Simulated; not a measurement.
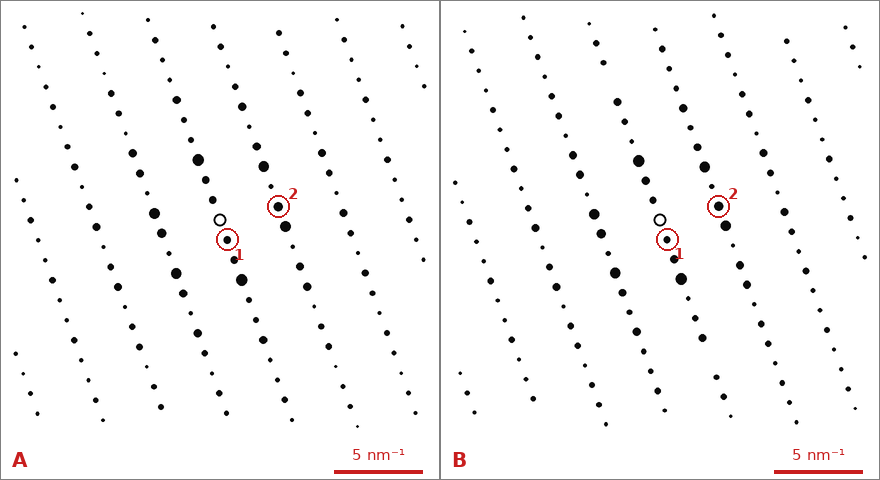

Kinematic electron diffraction patterns (120 kV, B = 0.5 Å², same scale) along [1-10] of the run's own cell, for the start and the end of one relaxation of NaSb2 with DFT PBE, scalar-relativistic, plane waves, PAW. k mesh 18×18×18. The start is a generated model structure, and the relaxation ends in the nearest stationary point of its symmetry, not necessarily the ground state. Spot 1 is -1 -1 -1 and spot 2 is 0 0 -1 in both.

Start structure:

```
CELL_PARAMETERS angstrom
1.70101 0.98208 8.22552
-1.70101 0.98208 8.22552
0.00000 -1.96416 8.22552
ATOMIC_POSITIONS crystal
Na 0.99975 0.99975 0.99975
Sb 0.22276 0.22276 0.22276
Sb 0.44419 0.44419 0.44419
```

> Which pattern belongs to the start structure, and which to the relaxed one?

A is the start: its cell gives d(1) = 8.226 Å, d(2) = 2.925 Å and an angle of 83.2°. B is the relaxed structure, with d(1) = 8.374 Å (+1.8 %), d(2) = 2.895 Å (-1.0 %) and 83.4°.

> Name reflections whose intensity changes strongly on relaxation.

5 5 5 goes from 4.6 to 10 % of the strongest spot.

> Summarise the relaxation behind the change.

The volume changed by -0.4 % to 27.37 Å³ an atom; with the mean shift removed, the atoms moved by up to 0.06 Å relative to the cell; the space group stayed R3m (No. 160); the free energy fell by 3.3 meV an atom. Relaxed cell: a = 8.596 Å, b = 8.596 Å, c = 8.596 Å, α = 22.58°, β = 22.58°, γ = 22.58°.

Run time: the PBE cell relaxation behind this (3 atoms in its input) took 8.1 min of wall time on one thread of Arm Neoverse V2, with a peak memory of 1.1 GiB. The command was `dft run input.yaml --threads 1 --pin off --max-ram 2560MiB --backend cpu --events-out ev --progress --plain --runs-dir out`. The host was shared, so the time is rough. The program was a development build.
